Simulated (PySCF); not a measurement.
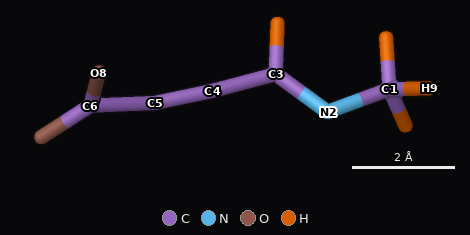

*The structure (stick view, seen at a tilt; atoms are numbered from 1 in the order of the input).*

**Spin–spin coupling calculation of C5H4NO2 (charge −1)**

System: C5H4NO2, charge −1.
Method: PBE0/6-31++G** indirect spin-spin coupling, non-relativistic, gas phase (PySCF 2.14.0).

The geometry comes from this level: GFN2-xTB. It belongs to a series of runs on one base structure; here: PBE0/6-31++G**; aux def2-universal-jkfit. Figures and captions count atoms from 1; the log counts them from 0 in places.

**The input**
```
{"job": {"kind": "j", "xc": "PBE0", "basis": "6-31++G**", "scf": {"aux": "def2-universal-jkfit"}}, "charge": -1, "multiplicity": 1}
C     -1.166223     0.947099     2.451049
N     -0.394210     0.920271     1.251202
C     -0.426242    -0.116562     0.518740
C      0.287378    -0.259940    -0.676585
C      0.817871    -0.441211    -1.755114
C      1.780453    -0.880115    -2.846512
O      1.549248    -0.578787    -4.012381
O      2.699044    -1.523900    -2.318288
H     -0.496101     1.125099     3.296956
H     -1.734846     0.018348     2.637628
H     -1.867464     1.785467     2.403300
H     -1.047710    -0.996454     0.788698
```

The first line tells a small driver script what to run in PySCF; the rest is the geometry in Å.

Machine: 1 CPU thread, shared host.

Launched with:
```bash
OMP_NUM_THREADS=1 python <driver script> task.json out
```

**Log**
```
final grid: 110936 points
cycle   1  E = -397.4517170854  dE =  1.384e+00  |g| = 1.040e+00  |ddm| = 9.613e+01
cycle   2  E = -393.8539901389  dE =  3.598e+00  |g| = 3.109e+00  |ddm| = 7.987e+01
cycle   3  E = -397.5005717212  dE = -3.647e+00  |g| = 7.605e-01  |ddm| = 7.707e+01
cycle   4  E = -397.6613893085  dE = -1.608e-01  |g| = 2.930e-01  |ddm| = 5.581e+00
cycle   5  E = -397.6738376806  dE = -1.245e-02  |g| = 1.723e-01  |ddm| = 5.409e+00
cycle   6  E = -397.6813898626  dE = -7.552e-03  |g| = 4.951e-02  |ddm| = 1.091e+00
cycle   7  E = -397.6818889821  dE = -4.991e-04  |g| = 2.513e-02  |ddm| = 6.148e-01
cycle   8  E = -397.6820253535  dE = -1.364e-04  |g| = 4.666e-03  |ddm| = 1.133e-01
cycle   9  E = -397.6820305059  dE = -5.152e-06  |g| = 1.435e-03  |ddm| = 2.976e-02
cycle  10  E = -397.6820308248  dE = -3.189e-07  |g| = 9.175e-04  |ddm| = 1.339e-02
cycle  11  E = -397.6820310021  dE = -1.773e-07  |g| = 3.244e-04  |ddm| = 1.274e-02
cycle  12  E = -397.6820310242  dE = -2.218e-08  |g| = 4.620e-05  |ddm| = 2.251e-03
cycle  13  E = -397.6820310248  dE = -5.322e-10  |g| = 2.293e-05  |ddm| = 5.064e-04
converged SCF energy = -397.6820310248

Indirect spin-spin couplings (Hz)
  i      j    bonds     total        FC       PSO       DSO        SD
  0 C    1 N    1     -5.312    -5.740     0.861    -0.077    -0.356
  0 C    2 C    2     -1.842    -1.463    -0.312    -0.067         -
  0 C    3 C    3     11.434    11.479     0.034    -0.079         -
  0 C    4 C    4     -0.837    -0.965     0.191    -0.064         -
  0 C    5 C    5      0.312     0.321     0.018    -0.027         -
  0 C    7 O    6      0.298     0.289    -0.008     0.016         -
  0 C    8 H    1    148.112   146.783     0.658     0.671         -
  0 C    9 H    1    134.391   132.976     0.699     0.717         -
  0 C   10 H    1    147.974   146.640     0.662     0.672         -
  0 C   11 H    3     13.226    13.363    -0.130    -0.007         -
  1 N    2 C    1    -21.995   -26.229     6.125    -0.077    -1.814
  1 N    3 C    2     -3.551    -4.187     0.184     0.009     0.442
  1 N    4 C    3     -6.659    -5.384     0.256     0.027    -1.559
  1 N    5 C    4      0.891     0.919     0.006     0.008    -0.042
  1 N    7 O    5      0.367     0.711     0.028    -0.006    -0.366
  1 N    8 H    2      2.085     2.005     0.061     0.072    -0.053
  1 N    9 H    2      0.318     0.195     0.030     0.132    -0.038
  1 N   10 H    2      2.012     1.942     0.051     0.073    -0.054
  1 N   11 H    2      3.880     2.574     1.149     0.218    -0.061
  2 C    3 C    1    111.102   113.584    -2.743     0.260         -
  2 C    4 C    2      2.596     2.245     0.457    -0.107         -
  2 C    5 C    3      1.918     1.918     0.024    -0.024         -
  2 C    7 O    4      1.012     0.908     0.090     0.015         -
  2 C    8 H    3     10.272    10.582     0.155    -0.465         -
  2 C    9 H    3      9.317     9.661    -0.411     0.068         -
  2 C   10 H    3     10.450    10.761     0.151    -0.462         -
  2 C   11 H    1    164.733   163.852    -0.150     1.031         -
  3 C    4 C    1    154.112   150.770     3.182     0.160         -
  3 C    5 C    2      7.037     6.856     0.226    -0.045         -
  3 C    6 O    3     -3.435    -1.358    -2.126     0.048         -
  3 C    7 O    3     -2.519    -2.193    -0.350     0.025         -
  3 C    8 H    4     -4.052    -3.952     0.160    -0.259         -
  3 C    9 H    4     -0.783    -0.713     0.144    -0.214         -
  3 C   10 H    4     -3.729    -3.634     0.166    -0.260         -
  3 C   11 H    2      5.680     6.209    -0.378    -0.151         -
  4 C    5 C    1     80.430    81.337    -1.251     0.345         -
  4 C    6 O    2    -11.046   -10.451    -0.609     0.014         -
  4 C    7 O    2    -13.877   -12.529    -1.345    -0.003         -
  4 C    8 H    5      3.575     3.591     0.194    -0.210         -
  4 C   10 H    5      3.755     3.771     0.186    -0.202         -
  4 C   11 H    3      7.322     6.899     0.755    -0.332         -
  5 C    6 O    1      5.808    -2.855     8.796    -0.132         -
  5 C    7 O    1      7.871    -0.788     8.795    -0.136         -
  5 C    8 H    6     -0.760    -0.723     0.055    -0.092         -
  5 C   10 H    6     -0.751    -0.713     0.060    -0.098         -
  5 C   11 H    4     -1.127    -1.078     0.054    -0.103         -
  7 O    8 H    7     -0.704    -0.725    -0.022     0.042         -
  7 O   10 H    7     -0.758    -0.779    -0.050     0.071         -
  7 O   11 H    5     -0.317    -0.393     0.016     0.061         -
  8 H    9 H    2    -13.061   -12.438     1.941    -2.564         -
  8 H   10 H    2    -20.474   -19.906     2.048    -2.615         -
  8 H   11 H    4     -3.522    -3.065     0.880    -1.338         -
  9 H   10 H    2    -13.037   -12.418     1.945    -2.564         -
  9 H   11 H    4      0.499    -0.157    -1.303     1.959         -
 10 H   11 H    4     -3.557    -3.110     0.857    -1.304         -
```

**Results in brief**

| quantity | value |
| --- | --- |
| outcome | converged |
| total energy | −397.682031 hartree |
| HOMO | −2.23 eV |
| LUMO | 2.20 eV |
| wall time | 27 s |
| peak memory | 0.77 GiB |

Settings chosen away from the usual ones: PBE0/6-31++G**; aux def2-universal-jkfit.

Hardware: one thread of Arm Neoverse V2. The machine was shared with other jobs.
